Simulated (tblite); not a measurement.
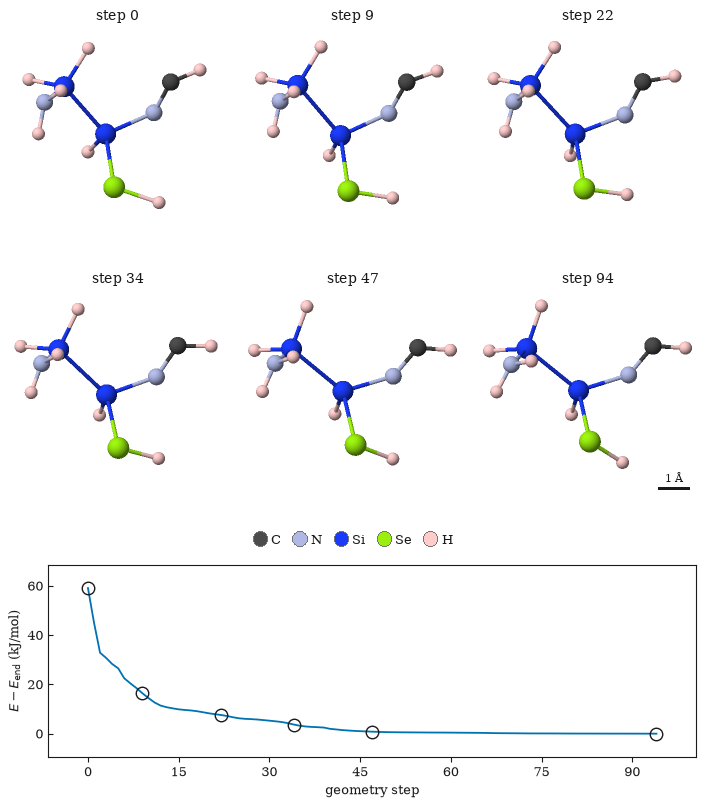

Frames of a relaxation of CH7N2SeSi2 (multiplicity 2), marked on the history of the run. The picture is a ball-and-stick view, seen at a tilt.

Theory: GFN2-xTB geometry optimisation, gas phase in tblite. 

**Describe the path.**

Over 94 geometry steps the energy falls by 59.1 kJ/mol. An H atom moves most after the best rigid fit: 0.74 Å. By element the largest moves are H 0.74 Å, C 0.49 Å, Se 0.42 Å, N 0.26 Å, Si 0.26 Å. Some distances before and after: Si–Si 2.226 → 2.345 Å, H–Se 1.533 → 1.424 Å, Se–Si 2.271 → 2.353 Å, N–Si 1.775 → 1.722 Å. Among the angles between lasting bonds that change: C–N–Si 124.3° → 144.6°, Si–Se–H 113.2° → 96.4°, N–Si–Si 111.8° → 125.0°. Among other motions, groups turn about Se–Si by about 40°, N–Si by about 30°, N–Si by about 20°. From step 0 to 9: an H atom moves most (0.25 Å), energy −42.7 kJ/mol. From step 9 to 22: H atoms move most (0.20 Å), energy −8.84 kJ/mol. From step 22 to 34: an H atom moves most (0.31 Å), energy −3.86 kJ/mol. From step 34 to 47: H atoms move most (0.22 Å), energy −2.91 kJ/mol. From step 47 to 94: an H atom moves most (0.21 Å), energy −0.81 kJ/mol.

```tsv
step	E − E(0), kJ/mol
0	0.00
1	-14.04
2	-26.25
3	-28.36
4	-30.83
5	-32.57
6	-36.62
7	-38.66
8	-40.56
9	-42.69
10	-44.66
14	-48.82
19	-50.39
23	-51.92
28	-53.35
32	-54.36
37	-56.36
41	-57.37
45	-58.08
50	-58.50
54	-58.59
59	-58.66
63	-58.73
67	-58.86
72	-58.97
76	-59.01
81	-59.05
85	-59.07
90	-59.08
94	-59.10
```

Timing: the GFN2-xTB geometry optimisation behind this (13 atoms in its input) took 0.71 s on one thread of Arm Neoverse V1, with a peak memory of 0.18 GiB. The host was shared, so the time is rough.
